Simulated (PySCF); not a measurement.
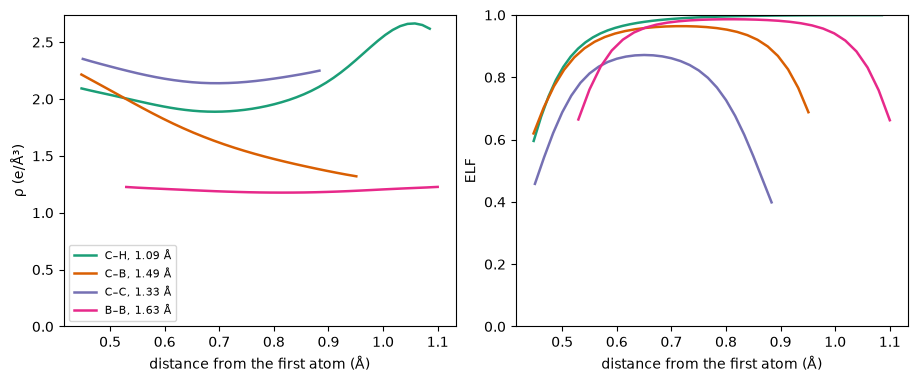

Figure. C$_{5}$H$_{11}$B$_{3}$ (SMILES BBC1=C(B(C)C)C1). Total electron density and electron localisation function along straight lines between neighbouring atoms. The curves leave out the atomic cores.

Geometry: GFN2-xTB.

Theory: wB97X-D/def2-SVPD, SCF density, gas phase in PySCF.

The calculation's input:

```
{"job": {"kind": "uv", "xc": "wB97X-D", "basis": "def2-SVPD", "nstates": 8, "ntriplets": 3}, "charge": 0, "multiplicity": 1}
B      3.293814    -0.815136    -1.038601
B      2.327208    -1.081552     0.246034
C      1.182749    -0.167782     0.529372
C     -0.049275     0.330440     0.419628
B     -1.425298     0.171859    -0.173323
C     -1.761895    -1.117993    -1.026018
C     -2.506469     1.306930     0.047900
C      0.879615     1.128119     1.267433
H      3.082403    -1.292082    -2.088399
H      4.245885    -0.133253    -0.978957
H      2.492959    -1.976239     0.992096
H     -2.159118    -0.851898    -2.004664
H     -0.905461    -1.770593    -1.178501
H     -2.540119    -1.704534    -0.537930
H     -2.260717     2.171194    -0.570569
H     -2.516748     1.668468     1.074849
H     -3.517617     1.004343    -0.214195
H      0.805454     1.093591     2.349780
H      1.322826     2.045369     0.891768
```

Command:

```sh
OMP_NUM_THREADS=1 python probes_run.py task.json out
```

Q: What can be read from the curves?

A: C–H (1.09 Å): ρ at the midpoint is about 2 e/Å³; the ELF climbs to about 1 towards the hydrogen, as it does in any bond to H; an ordinary covalent bond to hydrogen.
C–B (1.49 Å): ρ is about 1.5 e/Å³ halfway; the ELF peaks at about 0.95 between the atoms (localised, covalent bonding).
C–C (1.33 Å): ρ is about 2.1 e/Å³ halfway; the ELF peaks at about 0.85 between the atoms: a multiple bond.
B–B (1.63 Å): the density is about 1.2 e/Å³ at the midpoint; the ELF peaks at about 1 between the atoms, as expected for a shared electron pair.

Time and hardware: the TDDFT wB97X-D/def2-SVPD run behind this (19 atoms in its input) took 64 s (wall time) on one thread of Arm Neoverse V1, with a peak memory of 1.1 GiB. The host was shared, so the time is rough.
